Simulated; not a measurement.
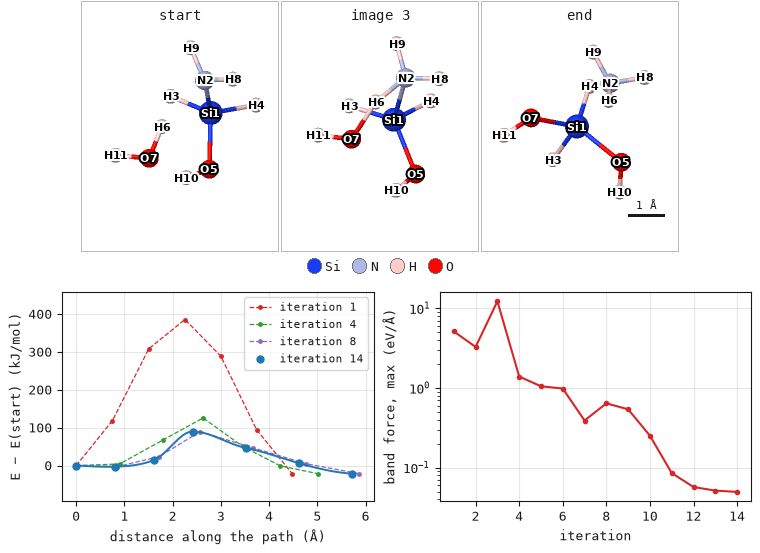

A nudged-elastic-band calculation for SiNH7O2. Images are numbered from 0 (start) to 6 (end). The plot follows the band through its iterations. The picture is a ball-and-stick view, seen from a free direction.

Computed with RKS PBE0-D4/def2-SVP. Run with 5 movable images; climbing image.

Question: Did the band converge, and can the barrier be trusted?

Answer: The run is converged, with reservations. The band converged in 14 iterations. The largest component of the band force went from 5.1 to 0.049 eV/Å. The climbing image converged on the top of the path. The largest force component is 0.48 eV/Å at the start and 0.47 eV/Å at the end; unless such forces sit on atoms held in place, that end is no minimum, and the barrier measured from it can be far off. The first iteration put the highest image at 385.5 kJ/mol. The energy climbs by 89.7 kJ/mol to image 3 and then falls by 111.4 kJ/mol, so the end point sits at −21.7 kJ/mol.

Run time: a run of the calculation behind this (11 atoms in its input) took 90 s of wall time on 4 threads of Arm Neoverse V2. The command was `dft run in.yaml --threads 4 --pin off --events-out ev --progress --plain --max-ram 9574MiB`. The host was shared with other jobs. The program was a development build.
